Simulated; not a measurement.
# ZnS2: one candidate of a structure search, part 2 of 3

Where does this trial cell of ZnS2 go when cell and atoms are let free?

DFT PBE, scalar-relativistic, plane waves, PAW.

## Step 4: Full relaxation

The end of the coarse run is made exact in the group found at a tolerance of 0.06 Å and reduced to its primitive cell.

input.yaml reads:

```yaml
crystal:
  lattice:
    - [4.4537033785, 0.0, 0.0]
    - [-2.2268516892, 3.8570202667, 0.0]
    - [0.0, 0.0, 5.1259195007]
  atoms:
    - { symbol: Zn, position: [0.0, 0.0, 0.5] }
    - { symbol: S, position: [0.3333333333, 0.6666666667, 0.5] }
    - { symbol: S, position: [0.6666666667, 0.3333333333, 0.5] }
basis:
  ecutwfc: 420
kpoints:
  mp_grid: { grid: [12, 12, 10] }
hamiltonian:
  xc: pbe
scf:
  occupations: { method: gaussian, width: 0.1 }
output:
  forces: true
  stress: true
  eigenvalues: true
relax:
  adjacent_minimum: "off"
  f_tol: 0.01
  max_steps: 80
  cell: { stress_tol: 0.05 }
```

The run is started by

```sh
$ dft run input.yaml --threads 1 --pin off --max-ram 2560MiB --backend cpu --events-out ev --progress --plain --runs-dir out
```

Standard output:

```text
Warning: RAYON_NUM_THREADS=1 ignored (pool sized by the plan → 1); use --threads N
Engine: dft, aarch64-unknown-linux-gnu
Pseudopotentials: kind: paw
Pseudopotential: Zn, paw, valence charge 12, recommended cutoff 420 eV (normal), Zn.paw
Pseudopotential: S, paw, valence charge 6, recommended cutoff 420 eV (normal), S.paw
Functional definition: PBE
  parameter kappa = 0.804
  parameter beta = 0.06672455060314922
  exchange = pbe_x(kappa = kappa, mu = beta*pi^2/3)
  correlation = pbe_c(beta = beta)
Crystal: 3 atoms, lattice volume = 88.053 Å³
Basis set: ecut = 420 eV, 1763 PW (Γ), exchange–correlation on 60×60×72 points (8 copies of the dense FFT grid, shifted against one another)
Bands: 16, of which v1, the nominal top of the filled ones, is band 12 counted from 1 (11 counted from 0)
Symmetry: 24 space group operations
Space group: P6/mmm (ITA 191), of the structure as read, at distance tolerance 4.4e-5 Å
k-points: 114 of 1440
Non-local potential: Zn, projectors of the file, l = 0: 2, l = 1: 2, l = 2: 3, l = 3: 1
Non-local potential: S, projectors of the file, l = 0: 2, l = 1: 2, l = 2: 2
PAW form: soft (Blöchl's): semilocal exchange-correlation on the pseudo side does not see the compensation charge
PAW one-centre angular grid: Zn, 590 points (default); XC on 64 Gauss nodes
PAW one-centre angular grid: S, 110 points (default); XC on 64 Gauss nodes
Initial density: superposition of atomic densities (neutral atoms: chi_scale 0, normalization atom), corrected by the library's trained network
Initial wavefunctions: pseudopotential atomic-orbital guess
Functional: x = pbe(κ = 0.804, μ = 0.2195149727645171), c = pbe(β = 0.06672455060314922)
SCF iter   1: F=—  HF=-5121.914779 eV  |F-HF|=—  |Δ(HF+E_count)|=         —  Δρ=3.18e-3  dr2=8.06e-3  ethr=1.77e-3  ⟨swp⟩=5.9  Hψ=10338  notcnv=0
preconditioner: auto → LDOS  [metal: Δε(μ)=0.006 eV  Ē_g=9.738 eV  σ=0.100 eV  W_gap=0.04  n_scr=20 (ndim 8)  ℏωp=19.4 eV  f_vac=0.298  D(μ)=2.16/eV (n_scr^D=20)  β→1.0]
SCF iter   2: F=—  HF=-5121.910884 eV  |F-HF|=—  |Δ(HF+E_count)|=   3.90e-3  Δρ=6.96e-4  dr2=2.46e-4  ethr=3.36e-5  ⟨swp⟩=2.0  Hψ=4075  notcnv=0
SCF iter   3: F=—  HF=-5121.910940 eV  |F-HF|=—  |Δ(HF+E_count)|=   5.63e-5  Δρ=3.15e-4  dr2=5.78e-5  ethr=1.03e-6  ⟨swp⟩=2.0  Hψ=3192  notcnv=0
SCF iter   4: F=—  HF=-5121.910971 eV  |F-HF|=—  |Δ(HF+E_count)|=   3.10e-5  Δρ=1.77e-4  dr2=1.48e-5  ethr=2.41e-7  ⟨swp⟩=2.0  Hψ=2887  notcnv=0
SCF iter   5: F=—  HF=-5121.910964 eV  |F-HF|=—  |Δ(HF+E_count)|=   7.35e-6  Δρ=4.69e-5  dr2=1.15e-6  ethr=6.17e-8  ⟨swp⟩=2.0  Hψ=2452  notcnv=0
SCF iter   6: F=-5121.910964 eV  HF=-5121.910964 eV  |F-HF|=6.37e-8  |Δ(HF+E_count)|=   3.79e-7  Δρ=1.08e-5  dr2=5.82e-8  ethr=4.17e-10  ⟨swp⟩=3.2  Hψ=8907  notcnv=0
SCF 1 converged in 6 iterations: F = -5121.910964 eV  dr2 = 5.82e-8
relax step   1: F+E_penalty+E_count = -5121.91096360 eV  Δ(F+E_penalty+E_count) = +0.000e0 eV  max|allowed force component| = 1.727e-16 eV/Å  Δτ_max = 0.0000 Å  P = +0.061 GPa  Ω = 88.053 Å³  (6 SCF iters, dr2 threshold 1.00e-7 eV, accepted)
Crystal: 3 atoms, lattice volume = 88.254 Å³
Initial density: handed on by an earlier stage of this run
Initial wavefunctions: those handed on with the density
iter 1 solved again at ethr=2.87e-8 eV; its pass at ethr=3.10e-3 eV (dr2=6.89e-6 eV) is discarded
SCF iter   1: F=—  HF=-5121.910967 eV  |F-HF|=—  |Δ(HF+E_count)|=         —  Δρ=8.59e-5  dr2=6.76e-6  ethr=2.87e-8  ⟨swp⟩=3.0  Hψ=12476  notcnv=0
preconditioner: auto → LDOS  [metal: Δε(μ)=0.006 eV  Ē_g=9.758 eV  σ=0.100 eV  W_gap=0.03  n_scr=20 (ndim 8)  ℏωp=19.4 eV  f_vac=0.295  D(μ)=2.16/eV (n_scr^D=20)  β→1.0]
SCF iter   2: F=—  HF=-5121.911010 eV  |F-HF|=—  |Δ(HF+E_count)|=   4.33e-5  Δρ=9.54e-5  dr2=4.46e-6  ethr=2.82e-8  ⟨swp⟩=2.0  Hψ=2966  notcnv=0
SCF iter   3: F=—  HF=-5121.911009 eV  |F-HF|=—  |Δ(HF+E_count)|=   1.36e-6  Δρ=4.52e-5  dr2=1.00e-6  ethr=1.86e-8  ⟨swp⟩=2.0  Hψ=2869  notcnv=0
SCF iter   4: F=—  HF=-5121.911008 eV  |F-HF|=—  |Δ(HF+E_count)|=   6.01e-7  Δρ=1.16e-5  dr2=7.07e-8  ethr=4.17e-9  ⟨swp⟩=2.0  Hψ=2504  notcnv=0
SCF iter   5: F=-5121.911008 eV  HF=-5121.911008 eV  |F-HF|=3.06e-9  |Δ(HF+E_count)|=   3.69e-8  Δρ=1.89e-6  dr2=1.76e-9  ethr=4.54e-11  ⟨swp⟩=3.7  Hψ=7833  notcnv=0
SCF 2 converged in 5 iterations: F = -5121.911008 eV  dr2 = 1.76e-9
relax step   2: F+E_penalty+E_count = -5121.91100819 eV  Δ(F+E_penalty+E_count) = -4.459e-5 eV  max|allowed force component| = 1.126e-16 eV/Å  Δτ_max = 0.0000 Å  P = +0.037 GPa  Ω = 88.254 Å³  energy of the carried Pulay correction = -3.109e-5 eV  (5 SCF iters, dr2 threshold 1.09e-8 eV, accepted)
Crystal: 3 atoms, lattice volume = 90.325 Å³
Basis set: ecut = 420 eV, 1787 PW (Γ), exchange–correlation on 60×60×72 points (8 copies of the dense FFT grid, shifted against one another)
iter 1 solved again at ethr=3.16e-6 eV; its pass at ethr=3.10e-3 eV (dr2=7.59e-4 eV) is discarded
SCF iter   1: F=—  HF=-5121.911299 eV  |F-HF|=—  |Δ(HF+E_count)|=         —  Δρ=9.25e-4  dr2=8.53e-4  ethr=3.16e-6  ⟨swp⟩=2.1  Hψ=13003  notcnv=0
preconditioner: auto → LDOS  [metal: Δε(μ)=0.002 eV  Ē_g=9.719 eV  σ=0.100 eV  W_gap=0.01  n_scr=20 (ndim 8)  ℏωp=19.1 eV  f_vac=0.310  D(μ)=2.17/eV (n_scr^D=20)  β→1.0]
SCF iter   2: F=—  HF=-5121.911322 eV  |F-HF|=—  |Δ(HF+E_count)|=   2.37e-5  Δρ=8.38e-4  dr2=3.53e-4  ethr=3.16e-6  ⟨swp⟩=2.0  Hψ=2959  notcnv=0
SCF iter   3: F=—  HF=-5121.911233 eV  |F-HF|=—  |Δ(HF+E_count)|=   8.97e-5  Δρ=4.20e-4  dr2=1.02e-4  ethr=1.47e-6  ⟨swp⟩=2.0  Hψ=2875  notcnv=0
SCF iter   4: F=—  HF=-5121.911187 eV  |F-HF|=—  |Δ(HF+E_count)|=   4.59e-5  Δρ=1.30e-4  dr2=1.07e-5  ethr=4.24e-7  ⟨swp⟩=2.0  Hψ=2450  notcnv=0
SCF iter   5: F=—  HF=-5121.911211 eV  |F-HF|=—  |Δ(HF+E_count)|=   2.45e-5  Δρ=2.40e-5  dr2=3.34e-7  ethr=4.48e-8  ⟨swp⟩=2.0  Hψ=2923  notcnv=0
SCF iter   6: F=—  HF=-5121.911211 eV  |F-HF|=—  |Δ(HF+E_count)|=   2.07e-7  Δρ=2.97e-6  dr2=4.75e-9  ethr=4.30e-11  ⟨swp⟩=4.3  Hψ=9633  notcnv=0
SCF iter   7: F=-5121.911211 eV  HF=-5121.911211 eV  |F-HF|=2.27e-11  |Δ(HF+E_count)|=  7.20e-10  Δρ=2.61e-7  dr2=4.61e-11  ethr=1.98e-11  ⟨swp⟩=2.3  Hψ=6581  notcnv=0
SCF 3 converged in 7 iterations: F = -5121.911211 eV  dr2 = 4.61e-11
relax step   3: F+E_penalty+E_count = -5121.91121132 eV  Δ(F+E_penalty+E_count) = -2.031e-4 eV  max|allowed force component| = 1.049e-16 eV/Å  Δτ_max = 0.0000 Å  P = -0.101 GPa  Ω = 90.325 Å³  energy of the carried Pulay correction = -3.401e-4 eV  (7 SCF iters, dr2 threshold 1.03e-8 eV, accepted)
Crystal: 3 atoms, lattice volume = 92.056 Å³
Basis set: ecut = 420 eV, 1823 PW (Γ), exchange–correlation on 60×60×72 points (8 copies of the dense FFT grid, shifted against one another)
iter 1 solved again at ethr=2.44e-6 eV; its pass at ethr=3.10e-3 eV (dr2=5.86e-4 eV) is discarded
SCF iter   1: F=—  HF=-5121.911395 eV  |F-HF|=—  |Δ(HF+E_count)|=         —  Δρ=8.33e-4  dr2=7.03e-4  ethr=2.44e-6  ⟨swp⟩=2.1  Hψ=12926  notcnv=0
preconditioner: auto → LDOS  [metal: Δε(μ)=0.018 eV  Ē_g=9.707 eV  σ=0.100 eV  W_gap=0.10  n_scr=20 (ndim 8)  ℏωp=19.0 eV  f_vac=0.319  D(μ)=2.16/eV (n_scr^D=20)  β→1.0]
SCF iter   2: F=—  HF=-5121.911404 eV  |F-HF|=—  |Δ(HF+E_count)|=   8.78e-6  Δρ=7.35e-4  dr2=2.78e-4  ethr=2.44e-6  ⟨swp⟩=2.0  Hψ=2982  notcnv=0
SCF iter   3: F=—  HF=-5121.911336 eV  |F-HF|=—  |Δ(HF+E_count)|=   6.78e-5  Δρ=3.84e-4  dr2=8.52e-5  ethr=1.16e-6  ⟨swp⟩=2.0  Hψ=2919  notcnv=0
SCF iter   4: F=—  HF=-5121.911294 eV  |F-HF|=—  |Δ(HF+E_count)|=   4.25e-5  Δρ=1.23e-4  dr2=9.67e-6  ethr=3.55e-7  ⟨swp⟩=2.0  Hψ=2571  notcnv=0
SCF iter   5: F=—  HF=-5121.911292 eV  |F-HF|=—  |Δ(HF+E_count)|=   2.07e-6  Δρ=2.28e-5  dr2=3.13e-7  ethr=4.03e-8  ⟨swp⟩=2.0  Hψ=2769  notcnv=0
SCF iter   6: F=-5121.911292 eV  HF=-5121.911292 eV  |F-HF|=4.77e-9  |Δ(HF+E_count)|=   6.23e-8  Δρ=3.29e-6  dr2=5.10e-9  ethr=3.13e-10  ⟨swp⟩=6.0  Hψ=9461  notcnv=0
SCF 4 converged in 6 iterations: F = -5121.911292 eV  dr2 = 5.10e-9
relax step   4: F+E_penalty+E_count = -5121.91129180 eV  Δ(F+E_penalty+E_count) = -8.048e-5 eV  max|allowed force component| = 1.172e-16 eV/Å  Δτ_max = 0.0000 Å  P = -0.125 GPa  Ω = 92.056 Å³  energy of the carried Pulay correction = -5.853e-4 eV  (6 SCF iters, dr2 threshold 7.52e-8 eV, accepted)
Crystal: 3 atoms, lattice volume = 94.263 Å³
Basis set: ecut = 420 eV, 1873 PW (Γ), exchange–correlation on 60×60×72 points (8 copies of the dense FFT grid, shifted against one another)
iter 1 solved again at ethr=4.97e-6 eV; its pass at ethr=3.10e-3 eV (dr2=1.19e-3 eV) is discarded
SCF iter   1: F=—  HF=-5121.911551 eV  |F-HF|=—  |Δ(HF+E_count)|=         —  Δρ=1.11e-3  dr2=1.29e-3  ethr=4.97e-6  ⟨swp⟩=2.1  Hψ=13527  notcnv=0
preconditioner: auto → LDOS  [metal: Δε(μ)=0.026 eV  Ē_g=9.691 eV  σ=0.100 eV  W_gap=0.14  n_scr=20 (ndim 8)  ℏωp=18.7 eV  f_vac=0.328  D(μ)=2.14/eV (n_scr^D=20)  β→1.0]
SCF iter   2: F=—  HF=-5121.911559 eV  |F-HF|=—  |Δ(HF+E_count)|=   7.38e-6  Δρ=9.75e-4  dr2=5.02e-4  ethr=4.97e-6  ⟨swp⟩=2.1  Hψ=2992  notcnv=0
SCF iter   3: F=—  HF=-5121.911434 eV  |F-HF|=—  |Δ(HF+E_count)|=   1.25e-4  Δρ=5.11e-4  dr2=1.53e-4  ethr=2.09e-6  ⟨swp⟩=2.1  Hψ=2998  notcnv=0
SCF iter   4: F=—  HF=-5121.911366 eV  |F-HF|=—  |Δ(HF+E_count)|=   6.77e-5  Δρ=1.62e-4  dr2=1.71e-5  ethr=6.40e-7  ⟨swp⟩=2.0  Hψ=2450  notcnv=0
SCF iter   5: F=—  HF=-5121.911286 eV  |F-HF|=—  |Δ(HF+E_count)|=   8.05e-5  Δρ=2.98e-5  dr2=5.24e-7  ethr=7.14e-8  ⟨swp⟩=2.0  Hψ=2929  notcnv=0
SCF iter   6: F=-5121.911286 eV  HF=-5121.911286 eV  |F-HF|=7.89e-9  |Δ(HF+E_count)|=   9.77e-8  Δρ=4.05e-6  dr2=8.74e-9  ethr=4.22e-10  ⟨swp⟩=7.1  Hψ=9947  notcnv=0
SCF 5 converged in 6 iterations: F = -5121.911286 eV  dr2 = 8.74e-9
relax step   5: F+E_penalty+E_count = -5121.91128552 eV  Δ(F+E_penalty+E_count) = +6.279e-6 eV  max|allowed force component| = 1.850e-17 eV/Å  Δτ_max = 0.0000 Å  P = -0.077 GPa  Ω = 94.263 Å³  energy of the carried Pulay correction = -8.826e-4 eV  (6 SCF iters, dr2 threshold 1.01e-7 eV, accepted)
Crystal: 3 atoms, lattice volume = 94.207 Å³
iter 1 solved again at ethr=1.18e-8 eV; its pass at ethr=3.10e-3 eV (dr2=2.83e-6 eV) is discarded
SCF iter   1: F=—  HF=-5121.911422 eV  |F-HF|=—  |Δ(HF+E_count)|=         —  Δρ=4.64e-5  dr2=2.61e-6  ethr=1.18e-8  ⟨swp⟩=3.1  Hψ=12575  notcnv=0
preconditioner: auto → LDOS  [metal: Δε(μ)=0.001 eV  Ē_g=9.711 eV  σ=0.100 eV  W_gap=0.01  n_scr=20 (ndim 8)  ℏωp=18.7 eV  f_vac=0.329  D(μ)=2.12/eV (n_scr^D=20)  β→1.0]
SCF iter   2: F=—  HF=-5121.911344 eV  |F-HF|=—  |Δ(HF+E_count)|=   7.87e-5  Δρ=1.69e-5  dr2=1.76e-7  ethr=1.09e-8  ⟨swp⟩=2.1  Hψ=3214  notcnv=0
SCF iter   3: F=—  HF=-5121.911344 eV  |F-HF|=—  |Δ(HF+E_count)|=   1.50e-7  Δρ=2.12e-5  dr2=2.40e-7  ethr=1.38e-10  ⟨swp⟩=7.7  Hψ=10479  notcnv=0
SCF iter   4: F=-5121.911344 eV  HF=-5121.911344 eV  |F-HF|=2.04e-9  |Δ(HF+E_count)|=   1.24e-7  Δρ=1.94e-6  dr2=2.95e-9  ethr=1.38e-10  ⟨swp⟩=3.7  Hψ=8070  notcnv=0
SCF 6 converged in 4 iterations: F = -5121.911344 eV  dr2 = 2.95e-9
relax step   6: F+E_penalty+E_count = -5121.91134369 eV  Δ(F+E_penalty+E_count) = -5.817e-5 eV  max|allowed force component| = 1.234e-17 eV/Å  Δτ_max = 0.0000 Å  P = -0.023 GPa  Ω = 94.207 Å³  energy of the carried Pulay correction = -8.709e-4 eV  (4 SCF iters, dr2 threshold 3.31e-8 eV, accepted)
Basis set: ecut = 420 eV, 1873 PW (Γ), exchange–correlation on 60×60×80 points (8 copies of the dense FFT grid, shifted against one another)
Initial wavefunctions: pseudopotential atomic-orbital guess (no wavefunctions were taken with the density)
iter 1 solved again at ethr=2.67e-7 eV; its pass at ethr=3.10e-3 eV (dr2=6.41e-5 eV) is discarded
SCF iter   1: F=—  HF=-5121.908057 eV  |F-HF|=—  |Δ(HF+E_count)|=         —  Δρ=4.49e-4  dr2=3.59e-5  ethr=2.67e-7  ⟨swp⟩=3.2  Hψ=15694  notcnv=0
preconditioner: auto → LDOS  [metal: Δε(μ)=0.001 eV  Ē_g=9.676 eV  σ=0.100 eV  W_gap=0.01  n_scr=20 (ndim 8)  ℏωp=18.7 eV  f_vac=0.331  D(μ)=2.12/eV (n_scr^D=20)  β→1.0]
SCF iter   2: F=—  HF=-5121.912433 eV  |F-HF|=—  |Δ(HF+E_count)|=   4.38e-3  Δρ=1.55e-4  dr2=4.50e-5  ethr=1.50e-7  ⟨swp⟩=3.2  Hψ=4151  notcnv=0
SCF iter   3: F=—  HF=-5121.912422 eV  |F-HF|=—  |Δ(HF+E_count)|=   1.04e-5  Δρ=8.78e-5  dr2=9.43e-6  ethr=1.50e-7  ⟨swp⟩=2.0  Hψ=2880  notcnv=0
SCF iter   4: F=—  HF=-5121.912378 eV  |F-HF|=—  |Δ(HF+E_count)|=   4.40e-5  Δρ=5.14e-5  dr2=3.87e-6  ethr=3.93e-8  ⟨swp⟩=2.0  Hψ=2821  notcnv=0
SCF iter   5: F=—  HF=-5121.912419 eV  |F-HF|=—  |Δ(HF+E_count)|=   4.07e-5  Δρ=2.78e-6  dr2=9.84e-9  ethr=1.61e-8  ⟨swp⟩=2.1  Hψ=2998  notcnv=0
SCF iter   6: F=—  HF=-5121.912419 eV  |F-HF|=—  |Δ(HF+E_count)|=   1.71e-7  Δρ=4.27e-7  dr2=9.78e-11  ethr=4.10e-11  ⟨swp⟩=2.0  Hψ=3189  notcnv=0
SCF iter   7: F=-5121.912419 eV  HF=-5121.912419 eV  |F-HF|=1.00e-11  |Δ(HF+E_count)|=   6.45e-9  Δρ=1.29e-7  dr2=1.33e-11  ethr=1.00e-12  ⟨swp⟩=8.0  Hψ=11041  notcnv=0
SCF 7 converged in 7 iterations: F = -5121.912419 eV  dr2 = 1.33e-11
relax step   7: F+E_penalty+E_count = -5121.91241903 eV  Δ(F+E_penalty+E_count) = -1.075e-3 eV  max|allowed force component| = 7.401e-17 eV/Å  Δτ_max = 0.0000 Å  P = -0.017 GPa  Ω = 94.207 Å³  stress off target by 3.43e-2 GPa  SCF on the basis re-selected at this cell (its energy is not comparable with the rows above)  (7 SCF iters)
basis re-selected at this cell: Δ(F+E_penalty+E_count) = -1.075e-3 eV, ΔP = +0.006 GPa vs the last step (what re-selecting the basis moved, of the pressure what is left beyond the Pulay correction that the steps carried, after the strain that the cell walked since its last selection, with what the two solves' SCF thresholds leave and, on support functions, any second-order correction that the steps lacked; it is no measure of the basis error at this ecutwfc). The dense FFT grid was sized anew with the basis: this SCF ran on 30×30×40 points, the steps before it on 30×30×36, so part of this shift can come from that change (see relax.cell in the input reference). This SCF's stress stands 3.43e-2 GPa from its target on what of the cell is left free (relax.cell.stress_tol is 5.00e-2 GPa) and its largest allowed force component is 7.40e-17 eV/Å (relax.f_tol is 1.00e-2 eV/Å): within both
SCF converged after 7 iterations
Free energy (F): -5121.912419 eV
Harris-Foulkes:  -5121.912419 eV  (|F-HF|=1.00e-11)
Internal energy: -5121.901807 eV  (E = F + TS)
E sigma→0 (E₀):  -5121.907113 eV
Entropy (-TS):   -0.010612 eV (-3.537 meV/atom)
Fermi energy:    2.079483 eV
--- Per-component energies (eV) ---
  E_band       = -99.400072
  E_kinetic    = 339.456720
  E_local      = -3104.854722  (includes V_loc(G=0)·N_el)
  E_nonlocal   = 673.868974
  E_hartree    = 1311.976336
  E_xc         = -328.337555
  E_vxc        = -222.668604  (∫ρ·V_xc dr)
  E_paw        = -3029.595687  (= ΣΔE_a)
  E_vpaw       = -409.154580  (= ΣTr[D̂ρ^β])
  E_aug_tail   = -0.000370  (compensation charges beyond the density's cutoff)
  E_ewald      = -984.415503
  E_smearing   = -0.010612  (= −TS)
  E_closure    = 0.000000  (closes the sum)
  Σ components = -5121.912419   (vs F -5121.912419, Δ=0.00e0)
--- Forces (eV/Å), atoms counted from 1 ---
  atom   1  Zn     0.00000000     0.00000000     0.00000000
  atom   2  S      0.00000000    -0.00000000     0.00000000
  atom   3  S     -0.00000000     0.00000000     0.00000000
  max |Σ_I F_I| component: 1.39e-17 eV/Å
--- Stress (GPa, compression-positive) ---
       -0.034282      -0.000000       0.000000
       -0.000000      -0.034282       0.000000
        0.000000       0.000000       0.017210
  P = ⅓ Tr σ = -0.0171 GPa (-0.171 kbar)
--- Band table (eV; the first three rows and the last of 114) ---
  k-point 0: bands = ["-12.6536", "-7.6573", "-5.4119", "-5.4119", "-4.8308", "-4.8308", "-4.7902", "-1.6423", "-1.6423", "-1.4522", "0.2591", "0.2591", "2.3743", "2.4823", "6.0400", "8.5165"]
  k-point 1: bands = ["-12.6531", "-7.6571", "-5.4118", "-5.4118", "-4.8309", "-4.8309", "-4.7896", "-1.6419", "-1.6419", "-1.4744", "0.2600", "0.2600", "2.3941", "2.4772", "6.1112", "8.5165"]
  k-point 2: bands = ["-12.6516", "-7.6563", "-5.4117", "-5.4117", "-4.8310", "-4.8310", "-4.7880", "-1.6408", "-1.6408", "-1.5310", "0.2623", "0.2623", "2.4443", "2.4641", "6.2979", "8.5546"]
  k-point 113: bands = ["-10.7471", "-10.7471", "-5.6328", "-4.8771", "-4.8771", "-4.8495", "-4.8495", "-4.2669", "0.3067", "0.3067", "0.4522", "0.4522", "3.3953", "4.6339", "4.7595", "10.2150"]
--- Relaxed structure (6 steps of the walk, 6 accepted, 1 SCFs on fresh bases) ---
  F+E_penalty+E_count = -5121.91241903 eV   max|allowed force component| = 7.401e-17 eV/Å   (the final SCF, on the basis selected at the relaxed cell)
  cell:  # Å, volume = 94.2072 Å³
    - [4.456781220479947, -2.8887554144729288e-11, 0.0]
    - [-2.228390610214957, 3.8596857560594935, 0.0]
    - [0.0, 0.0, 5.476595287879628]
  atoms:
    - { symbol: Zn, position: [-1.388388793242449e-35, -1.8932968632522463e-34, 0.5] }
    - { symbol: S, position: [0.33333333333333337, 0.6666666666666666, 0.5] }
    - { symbol: S, position: [0.6666666666666666, 0.3333333333333333, 0.5] }
```

It took 79 s on 1 thread of Arm Neoverse V1, shared host; peak memory 0.46 GiB.

Step by step:

| step | energy from step 1 (eV/cell) | largest force component (eV/Å) | pressure (GPa) | volume (Å³) |
| --- | --- | --- | --- | --- |
| 1 | 0.0000 | 0.0000 | 0.06 | 88.05 |
| 2 | 0.0000 | 0.0000 | 0.04 | 88.25 |
| 3 | -0.0002 | 0.0000 | -0.10 | 90.33 |
| 4 | -0.0003 | 0.0000 | -0.13 | 92.06 |
| 5 | -0.0003 | 0.0000 | -0.08 | 94.26 |
| 6 | -0.0004 | 0.0000 | -0.02 | 94.21 |
| 7 | -0.0015 | 0.0000 | -0.02 | 94.21 |

Step 1 is the start. Step 7 repeats the geometry before it on a plane-wave basis chosen anew for that cell, so its energy need not be comparable with the rows above.

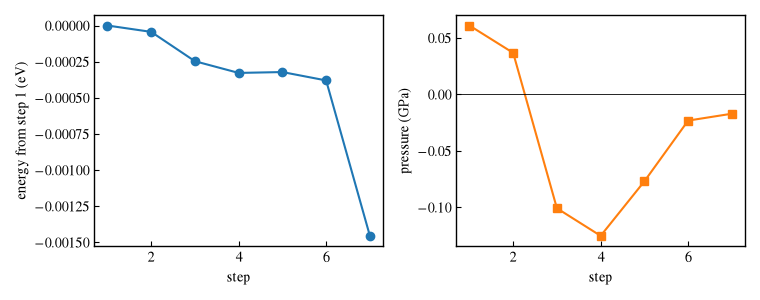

Energy and pressure along the relaxation.

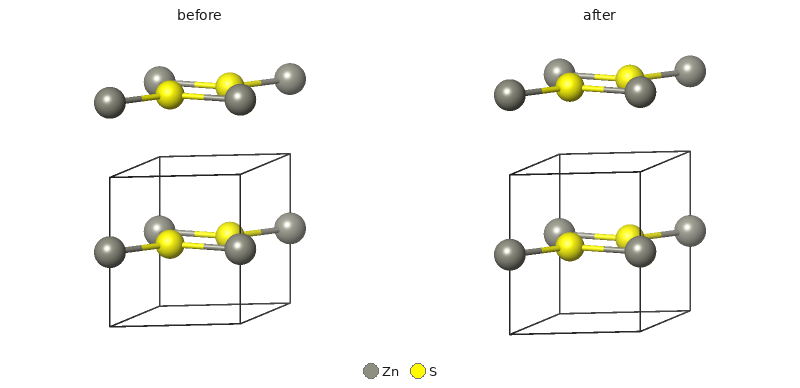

Before and after, at one scale.

|  | before | after | change |
| --- | --- | --- | --- |
| a (Å) | 4.454 | 4.457 | +0.1 % |
| b (Å) | 4.454 | 4.457 | +0.1 % |
| c (Å) | 5.126 | 5.477 | +6.8 % |
| volume (Å³/atom) | 29.35 | 31.40 | +7.0 % |
| shortest distance (Å) | 2.571 | 2.573 | +0.1 % |
| space group (0.01 Å) | P6/mmm | P6/mmm | same |

The run keeps the 24 symmetry operations of the start, so it could not have lowered the symmetry.

## Step 5: Second relaxation, mesh chosen anew

Changes to input.yaml since step 4:

```diff
@@ -2,5 +2,5 @@
   lattice:
-    - [4.4537033785, 0.0, 0.0]
-    - [-2.2268516892, 3.8570202667, 0.0]
-    - [0.0, 0.0, 5.1259195007]
+    - [4.4567812205, 0.0, 0.0]
+    - [-2.2283906102, 3.8596857561, 0.0]
+    - [0.0, 0.0, 5.4765952879]
   atoms:
@@ -12,3 +12,3 @@
 kpoints:
-  mp_grid: { grid: [12, 12, 10] }
+  mp_grid: { grid: [12, 12, 8] }
 hamiltonian:
```

The run is started by

```sh
$ dft run input.yaml --threads 1 --pin off --max-ram 2560MiB --backend cpu --events-out ev --progress --plain --runs-dir out
```

Standard output, cut to the lines that bear on the results:

```text
Warning: RAYON_NUM_THREADS=1 ignored (pool sized by the plan → 1); use --threads N
[...]
[... 4 set-up lines as earlier in the session ...]
[...]
Crystal: 3 atoms, lattice volume = 94.207 Å³
[...]
  F+E_penalty+E_count = -5121.91242124 eV   max|allowed force component| = 1.958e-16 eV/Å   (the final SCF, on the basis selected at the relaxed cell)
  cell:  # Å, volume = 94.2072 Å³
    - [4.456781220521699, -2.8867458455941675e-11, 0.0]
    - [-2.2283906102358495, 3.859685756095642, 0.0]
    - [0.0, 0.0, 5.4765952879]
  atoms:
    - { symbol: Zn, position: [0.0, 0.0, 0.49999999999999994] }
    - { symbol: S, position: [0.3333333333333333, 0.6666666666666666, 0.49999999999999994] }
    - { symbol: S, position: [0.6666666666666666, 0.3333333333333333, 0.49999999999999994] }
```

Run time: 21 s. Hardware: 1 thread of Arm Neoverse V1, shared host; peak memory 0.43 GiB.

The steps of the relaxation:

```csv
step,E - E(step 1) (eV/cell),largest force component (eV/Å),pressure (GPa),volume (Å³)
1,0.0000,0.0000,-0.02,94.21
2,0.0000,0.0000,-0.02,94.21
```

Step 1 is the start. Step 2 repeats the geometry before it on a plane-wave basis chosen anew for that cell, so its energy need not be comparable with the rows above.

|  | before | after | change |
| --- | --- | --- | --- |
| a (Å) | 4.457 | 4.457 | 0.0 % |
| b (Å) | 4.457 | 4.457 | 0.0 % |
| c (Å) | 5.477 | 5.477 | 0.0 % |
| volume (Å³/atom) | 31.40 | 31.40 | 0.0 % |
| shortest distance (Å) | 2.573 | 2.573 | 0.0 % |
| space group (0.01 Å) | P6/mmm | P6/mmm | same |

The run keeps the 24 symmetry operations of the start, so it could not have lowered the symmetry.

(Continued in part 3 of 3.)
